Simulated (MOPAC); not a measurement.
**C₃H₆OSSi: energy and gradient calculation**

C₃H₆OSSi, computed with PM7, closed shell, dispersion built in, COSMO solvent (MOPAC 23.2.5).

The geometry: force field.

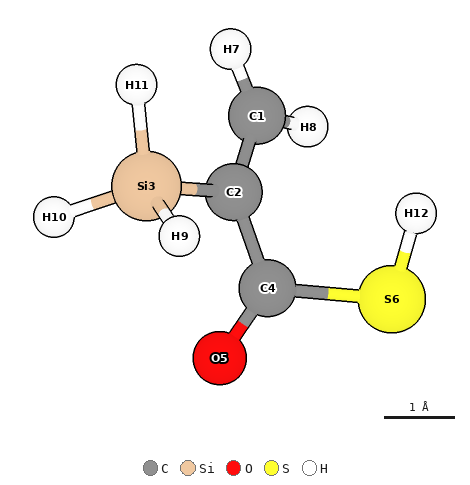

*The input geometry (ball-and-stick view, seen at a tilt; atoms are numbered from 1 in the order of the input).*

Bond lengths as drawn: C–C 1.36 to 1.47 Å, C–H 1.04 to 1.10 Å, C–O 1.21 Å, C–S 1.82 Å, C–Si 1.82 Å, H–S 1.36 Å and H–Si 1.46 to 1.52 Å.

**The input (input.mop)**
```
PM7 1SCF RSOLV=3.0 EPS=200 MOZYME GRADIENTS AUX(PRECISION=6) THREADS=1
job C3H6OSSi

C     -0.728200    -1.246800     0.556000
C     -0.132900    -0.197200    -0.072600
Si     1.670300    -0.118900    -0.290200
C     -0.779500     0.952100    -0.716000
O     -0.536000     1.385500    -1.821900
S     -2.184600     1.656800     0.197100
H     -0.216500    -2.037800     0.992300
H     -1.822400    -1.234100     0.596600
H      2.214500     1.260800     0.057000
H      2.121300    -0.569100    -1.604400
H      2.320300    -1.039600     0.730900
H     -1.849400     1.133200     1.409100
```

Machine: 1 thread of Arm Neoverse N1, 60 GiB of memory available, shared host.

Launched with:
```bash
mopac input.mop
```

**Log**
```
MOPAC v23.2.5
PM7 CALCULATION RESULTS

 *  PM7        - The PM7 Hamiltonian to be used
 *  MOZYME     - USE LOCALIZED M.O.s IN SOLVING THE SCF EQUATIONS
 *  EPS=200    - USE COSMO IMPLICIT SOLVATION MODEL
 *  RSOLV=  3.000
 *  1SCF       - DO 1 SCF AND THEN STOP
 *  THREADS=1  - MULTI-THREADING NOT USED
 *  AUX        - OUTPUT AUXILIARY INFORMATION
 *  GRADIENTS  - ALL GRADIENTS TO BE PRINTED
PM7 1SCF RSOLV=3.0 EPS=200 MOZYME GRADIENTS AUX(PRECISION=6) THREADS=1
 job C3H6OSSi

   ATOM   CHEMICAL          X               Y               Z
  NUMBER   SYMBOL      (ANGSTROMS)     (ANGSTROMS)     (ANGSTROMS)

     1       C         -0.72820000  *  -1.24680000  *   0.55600000  *
     2       C         -0.13290000  *  -0.19720000  *  -0.07260000  *
     3      Si          1.67030000  *  -0.11890000  *  -0.29020000  *
     4       C         -0.77950000  *   0.95210000  *  -0.71600000  *
     5       O         -0.53600000  *   1.38550000  *  -1.82190000  *
     6       S         -2.18460000  *   1.65680000  *   0.19710000  *
     7       H         -0.21650000  *  -2.03780000  *   0.99230000  *
     8       H         -1.82240000  *  -1.23410000  *   0.59660000  *
     9       H          2.21450000  *   1.26080000  *   0.05700000  *
    10       H          2.12130000  *  -0.56910000  *  -1.60440000  *
    11       H          2.32030000  *  -1.03960000  *   0.73090000  *
    12       H         -1.84940000  *   1.13320000  *   1.40910000  *

          CARTESIAN COORDINATES

    NO.       ATOM           X           Y           Z

     1         C         -0.7282     -1.2468      0.5560
     2         C         -0.1329     -0.1972     -0.0726
     3        Si          1.6703     -0.1189     -0.2902
     4         C         -0.7795      0.9521     -0.7160
     5         O         -0.5360      1.3855     -1.8219
     6         S         -2.1846      1.6568      0.1971
     7         H         -0.2165     -2.0378      0.9923
     8         H         -1.8224     -1.2341      0.5966
     9         H          2.2145      1.2608      0.0570
    10         H          2.1213     -0.5691     -1.6044
    11         H          2.3203     -1.0396      0.7309
    12         H         -1.8494      1.1332      1.4091

           Empirical Formula: C3 H6 O Si S  =    12 atoms

      MOLECULAR POINT GROUP   :   C1

          NO CHARGES FOUND.

          COMPUTED CHARGE ON SYSTEM: +0

 -------------------------------------------------------------------------------
 PM7 1SCF RSOLV=3.0 EPS=200 MOZYME GRADIENTS AUX(PRECISION=6) THREADS=1
 job C3H6OSSi

     1SCF WAS SPECIFIED, SO BFGS WAS NOT USED
     SCF FIELD WAS ACHIEVED

                              PM7 CALCULATION

          FINAL HEAT OF FORMATION =        -24.29796 KCAL/MOL =    -101.66267 KJ/MOL
          VAN DER WAALS AREA      =        193.13 SQUARE ANGSTROMS

          DIELECTRIC ENERGY       =         -0.65994 EV
          COSMO AREA              =        193.13 SQUARE ANGSTROMS
          COSMO VOLUME            =        193.80 CUBIC ANGSTROMS

          GRADIENT NORM           =        104.98419          =       30.30632 PER ATOM
          NO. OF FILLED LEVELS    =         17
          MOLECULAR WEIGHT        =        118.2253         POINT GROUP:  C1

          MOLECULAR DIMENSIONS (Angstroms)

            Atom       Atom       Distance
            H    11    S     6     5.27728
            H     8    H     9     4.28156
            H    12    H    10     3.27458

          SCF CALCULATIONS        =          1

          WALL-CLOCK TIME         =      0.070 SECONDS
          COMPUTATION TIME        =      0.065 SECONDS

          LARGEST ATOMIC GRADIENTS

          Atom     Label                     Cartesian Gradients           Cartesian Coordinates       |Gradient|
                                           X          Y          Z        X          Y          Z

             1       C                   6.410    -64.182     34.980   -0.72820   -1.24680    0.55600     73.376
             3      Si                 -34.468     -4.970    -27.841    1.67030   -0.11890   -0.29020     44.586
             7       H                  -5.911     25.856    -14.005   -0.21650   -2.03780    0.99230     29.993
             9       H                  11.215     23.466      8.591    2.21450    1.26080    0.05700     27.390
            11       H                  10.815    -14.274     17.245    2.32030   -1.03960    0.73090     24.861
             4       C                   4.236     19.935     12.452   -0.77950    0.95210   -0.71600     23.883
             8       H                   0.473     13.769     -6.552   -1.82240   -1.23410    0.59660     15.256
             5       O                   4.682      0.245    -14.428   -0.53600    1.38550   -1.82190     15.171
             2       C                  -4.573     12.373     -3.483   -0.13290   -0.19720   -0.07260     13.643
             6       S                  -2.177     -5.427     -7.022   -2.18460    1.65680    0.19710      9.137

       FINAL  POINT  AND  DERIVATIVES

             Cartesian Gradients         Cartesian Coordinates          |Gradient|
  Atom       X        Y        Z        X          Y          Z

    1  C    6.410  -64.182   34.980   -0.72820   -1.24680    0.55600      73.376
    2  C   -4.573   12.373   -3.483   -0.13290   -0.19720   -0.07260      13.643
    3 Si  -34.468   -4.970  -27.841    1.67030   -0.11890   -0.29020      44.586
    4  C    4.236   19.935   12.452   -0.77950    0.95210   -0.71600      23.883
    5  O    4.682    0.245  -14.428   -0.53600    1.38550   -1.82190      15.171
    6  S   -2.177   -5.427   -7.022   -2.18460    1.65680    0.19710       9.137
    7  H   -5.911   25.856  -14.005   -0.21650   -2.03780    0.99230      29.993
    8  H    0.473   13.769   -6.552   -1.82240   -1.23410    0.59660      15.256
    9  H   11.215   23.466    8.591    2.21450    1.26080    0.05700      27.390
   10  H    3.318   -2.920   -2.044    2.12130   -0.56910   -1.60440       4.869
   11  H   10.815  -14.274   17.245    2.32030   -1.03960    0.73090      24.861
   12  H    5.980   -3.872    2.107   -1.84940    1.13320    1.40910       7.429

   ATOM   CHEMICAL          X               Y               Z
  NUMBER   SYMBOL      (ANGSTROMS)     (ANGSTROMS)     (ANGSTROMS)

     1       C         -0.72820000  *  -1.24680000  *   0.55600000  *
     2       C         -0.13290000  *  -0.19720000  *  -0.07260000  *
     3      Si          1.67030000  *  -0.11890000  *  -0.29020000  *
     4       C         -0.77950000  *   0.95210000  *  -0.71600000  *
     5       O         -0.53600000  *   1.38550000  *  -1.82190000  *
     6       S         -2.18460000  *   1.65680000  *   0.19710000  *
     7       H         -0.21650000  *  -2.03780000  *   0.99230000  *
     8       H         -1.82240000  *  -1.23410000  *   0.59660000  *
     9       H          2.21450000  *   1.26080000  *   0.05700000  *
    10       H          2.12130000  *  -0.56910000  *  -1.60440000  *
    11       H          2.32030000  *  -1.03960000  *   0.73090000  *
    12       H         -1.84940000  *   1.13320000  *   1.40910000  *

                             CARTESIAN COORDINATES

   1    C       -0.728200000    -1.246800000     0.556000000
   2    C       -0.132900000    -0.197200000    -0.072600000
   3   Si        1.670300000    -0.118900000    -0.290200000
   4    C       -0.779500000     0.952100000    -0.716000000
   5    O       -0.536000000     1.385500000    -1.821900000
   6    S       -2.184600000     1.656800000     0.197100000
   7    H       -0.216500000    -2.037800000     0.992300000
   8    H       -1.822400000    -1.234100000     0.596600000
   9    H        2.214500000     1.260800000     0.057000000
  10    H        2.121300000    -0.569100000    -1.604400000
  11    H        2.320300000    -1.039600000     0.730900000
  12    H       -1.849400000     1.133200000     1.409100000

           Empirical Formula: C3 H6 O Si S  =    12 atoms

              NET ATOMIC CHARGES AND DIPOLE CONTRIBUTIONS

  ATOM NO.   TYPE          CHARGE      No. of ELECS.   s-Pop       p-Pop       d-Pop
    1          C          -0.060522        4.0605     1.11842     2.94210
    2          C          -0.405725        4.4057     1.09540     3.31032
    3         Si           0.049634        3.9504     0.89903     2.91158     0.13975
    4          C           0.535790        3.4642     1.14138     2.32283
    5          O          -0.510512        6.5105     1.87702     4.63350
    6          S          -0.366214        6.3662     1.89049     4.33667     0.13905
    7          H           0.167081        0.8329     0.83292
    8          H           0.165550        0.8345     0.83445
    9          H           0.050341        0.9497     0.94966
   10          H           0.037876        0.9621     0.96212
   11          H           0.057736        0.9423     0.94226
   12          H           0.278965        0.7210     0.72103
 DIPOLE           X         Y         Z       TOTAL
 POINT-CHG.     1.484    -4.328     5.272     6.981
 HYBRID        -0.922     0.306    -0.511     1.098
 SUM            0.561    -4.022     4.761     6.258

          ATOMIC ORBITAL ELECTRON POPULATIONS

     Atom    s        px        py        pz      x^2-y^2     xz        z^2       yz        xy
    1  C   1.11842   1.12148   0.98679   0.83383
    2  C   1.09540   1.16926   1.02792   1.11314
    3 Si   0.89903   0.78995   1.06404   1.05759   0.03229   0.02983   0.02437   0.02090   0.03236
    4  C   1.14138   0.73802   0.79604   0.78877
    5  O   1.87702   1.67687   1.64952   1.30710
    6  S   1.89049   1.41672   1.74676   1.17319   0.01802   0.02965   0.03699   0.03556   0.01883
    7  H   0.83292
    8  H   0.83445
    9  H   0.94966
   10  H   0.96212
   11  H   0.94226
   12  H   0.72103

 *                    *
 * JOB ENDED NORMALLY *
 *                    *

 TOTAL JOB TIME:             0.09 SECONDS

 == MOPAC DONE ==
```

**Summary**

- outcome: converged
- heat of formation: −24.30 kcal/mol
- basis functions: 40
- largest force: 3.182 eV/Å
- peak memory: 0.076 GiB

**Remarks**

MOPAC's energies along a path are heats of formation.
